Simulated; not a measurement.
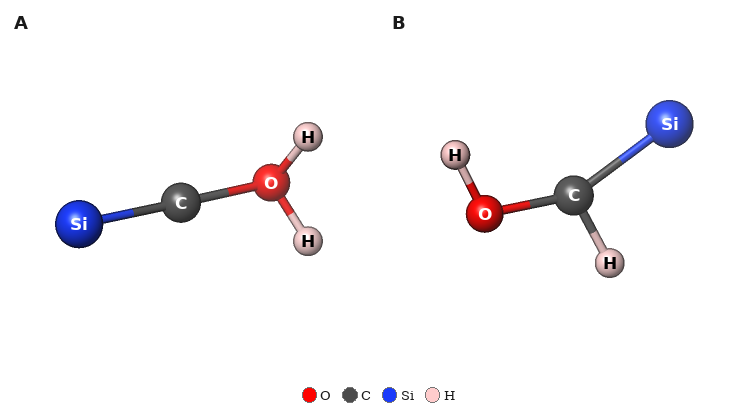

2 stationary structures of one formula. Geometries: PBE0-D4/def2-TZVP. Electronic energies: RHF-CCSD(T) (frozen core)/def2-TZVPP, without zero-point energy. No frequency run is at hand to confirm each as a minimum.

**Which structure is the most stable?**

B is lowest (Cs); A lies 2.605 eV above it.

Give E(B) − E(A) in eV at these levels too: RHF-CCSD(T) (frozen core)/def2-TZVPP; PBE-D4/def2-TZVPP; PBE0-D4/def2-TZVP; PBE0-D4/def2-TZVPP; r2SCAN-D4/def2-TZVPP; ωB97M-V/def2-TZVPP; B3LYP-D4/def2-TZVPP.

```
                               level  E(B) − E(A) (eV)
RHF-CCSD(T) (frozen core)/def2-TZVPP            −2.605
                   PBE-D4/def2-TZVPP            −2.676
                   PBE0-D4/def2-TZVP            −2.767
                  PBE0-D4/def2-TZVPP            −2.736
                r2SCAN-D4/def2-TZVPP            −2.688
                  ωB97M-V/def2-TZVPP            −2.692
                 B3LYP-D4/def2-TZVPP            −2.753
```

Timing: 14 timed runs behind this (inputs of 5 atoms) took 0.8 to 21 s of wall time each (median 1.5 s), on 2 threads of AMD EPYC 7B13. The hosts were shared with other jobs. The program was a development build.
